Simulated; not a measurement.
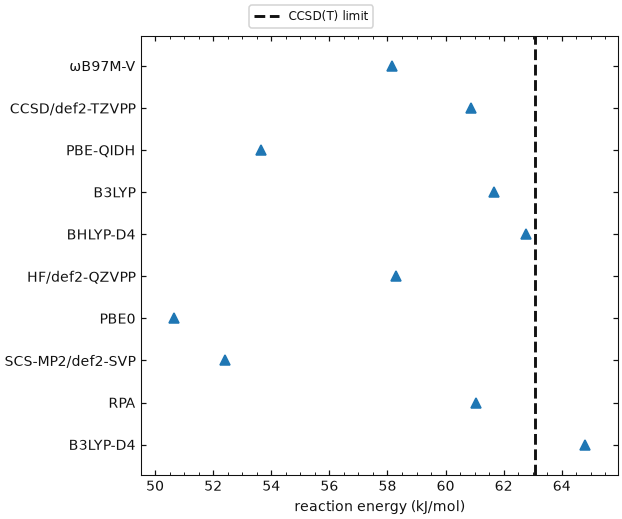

Electronic reaction energy of CH₂BrFOTe (OC(F)(Br)[TeH]) + AlNH₂ClF ([NH2][Al]([F])[Cl]) → AlNH₃TeF ([NH2][Al]([F])[TeH]) + CHBrClFO (OC(F)(Cl)Br) (SMILES in brackets) at several levels (functionals in def2-TZVPP unless a basis is named), isolated molecules at PBE0-D4 triple-zeta geometries, minima by their frequencies, no zero-point or thermal terms. The line is frozen-core CCSD(T) at the basis limit (MP2 extrapolated from triple and quadruple zeta, plus CCSD(T) less MP2 in a smaller set). PBE-QIDH and RPA hold a correlation term that converges slowly with the basis, so part of the distance to the limit is basis error. No dispersion term is added to PBE-QIDH, B3LYP and PBE0. The distance of CCSD/def2-TZVPP and SCS-MP2/def2-SVP to the limit includes basis error. Core potentials past Kr.

### What do zero-point energy and temperature add?

Zero-point change −0.3 kJ/mol; at 298.15 K and 1 bar the CCSD(T) limit plus thermal terms gives an enthalpy of reaction of 62.8 and a free energy of 62.4 kJ/mol (harmonic PBE0-D4 modes, ideal gas).

### Give the values.

```tsv
level	kJ/mol	less CCSD(T) limit
ωB97M-V	58.2	−4.9
CCSD/def2-TZVPP	60.9	−2.2
PBE-QIDH	53.7	−9.4
B3LYP	61.7	−1.4
BHLYP-D4	62.8	−0.3
HF/def2-QZVPP	58.3	−4.8
PBE0	50.6	−12.4
SCS-MP2/def2-SVP	52.4	−10.7
RPA	61.0	−2.0
B3LYP-D4	64.8	1.7
CCSD(T) limit	63.1	0.0
```

Known limits of this run: no scalar relativity up to krypton; outer-core shells are correlated without core-valence functions, which makes the correlated values less sure; spin-orbit coupling is left out, and with Te it can shift these values.
